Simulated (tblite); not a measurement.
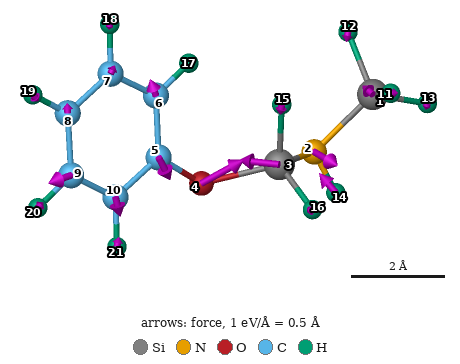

Starting geometry of C6H11NOSi2 with the computed forces as purple arrows. The picture is a ball-and-stick view, seen at a tilt.

Theory: GFN2-xTB geometry optimisation, gas phase in tblite. 

**What follows when this structure is relaxed?**

It isn't relaxed: the largest force vector, on O4, is 2.19 eV/Å. The final displacements have little in common with the starting forces (cosine between the two patterns 0.13). H16 moves most after the best rigid fit: 2.55 Å. Largest moves by element: H 2.55 Å, Si 1.26 Å, O 0.89 Å, C 0.74 Å, N 0.57 Å. Among the contacts that change: Si3–O4 1.735 → 1.626 Å, N2–Si3 1.785 → 1.717 Å, Si1–N2 1.783 → 1.725 Å, O4–C5 1.381 → 1.346 Å. Among the angles between lasting bonds that change: Si1–N2–Si3 106.8° → 126.5°, Si3–O4–C5 119.4° → 131.6°, N2–Si3–O4 110.9° → 100.7°. Among other motions, torsion angles change about O4–C5 by about 50°, Si3–O4 by about 35°. Over 243 geometry steps the energy falls by 22.2 kcal/mol.

The GFN2-xTB geometry optimisation behind this (21 atoms in its input) took 3.2 s of wall time on one thread of Intel Xeon Platinum 8488C, with a peak memory of 0.18 GiB. The host was shared with other jobs.
